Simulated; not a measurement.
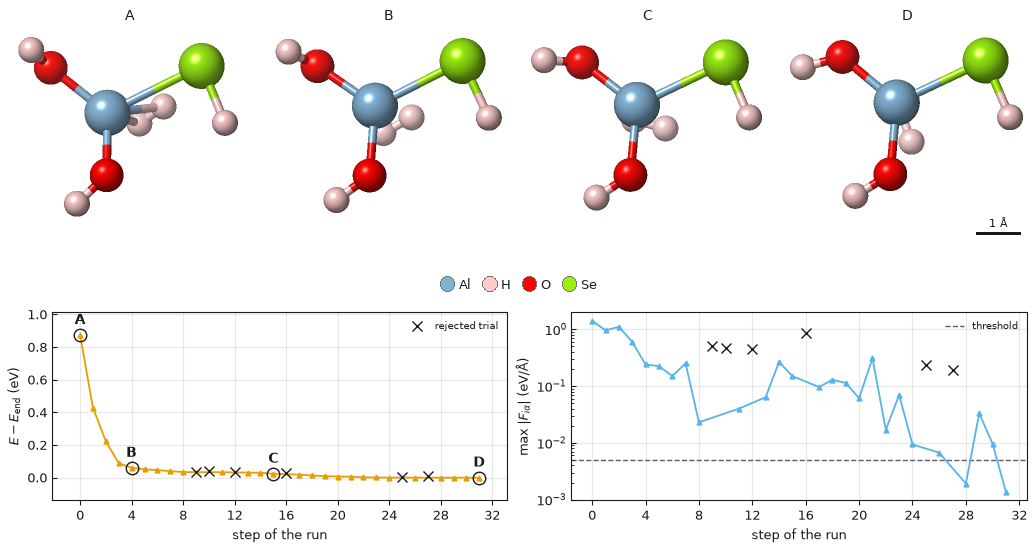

Frames of a relaxation of AlH₅SeO₂ (started from a transition state, displaced along its imaginary mode), marked on the history of the run. Style: ball-and-stick. Shown at a tilt.

Theory: RKS PBE0-D4/def2-TZVP. Settings: force threshold 0.005 eV/Å; at most 200 steps.

> Describe the path.

The atom that moves furthest after the best rigid fit is an H atom (1.25 Å). Largest moves by element: H 1.25 Å, Al 0.63 Å, O 0.58 Å, Se 0.54 Å. Near-neighbour distances that change, for instance: H–Se 2.031 → 3.742 Å, Al–H 1.794 → 2.596 Å, Al–Se 2.460 → 2.303 Å, H–H 0.783 → 0.750 Å. Bonds break, among them: Al–H (1.79 → 2.60 Å). Bond angles that change, for instance: O–Al–Se 108.4° → 117.8°, Al–O–H 119.9° → 126.1°, Al–O–H 129.2° → 125.4°. Over 25 accepted moves (31 points after the start) the energy falls by 0.873 eV. Largest force component: 1.4 eV/Å at the start, 0.0014 eV/Å at the end. The line search rejected the trial steps at points 9, 10, 12, 16, 25, 27 of the run. The forces were under the threshold at step 28, but the run went on from there. The run took 78 s on 4 threads of Arm Neoverse V2, on a shared host. From step 0 to 4: an H atom moves most (0.67 Å), energy −0.813 eV. From step 4 to 15: an H atom moves most (0.35 Å), energy −0.036 eV. From step 15 to 31: an H atom moves most (0.42 Å), energy −0.024 eV.
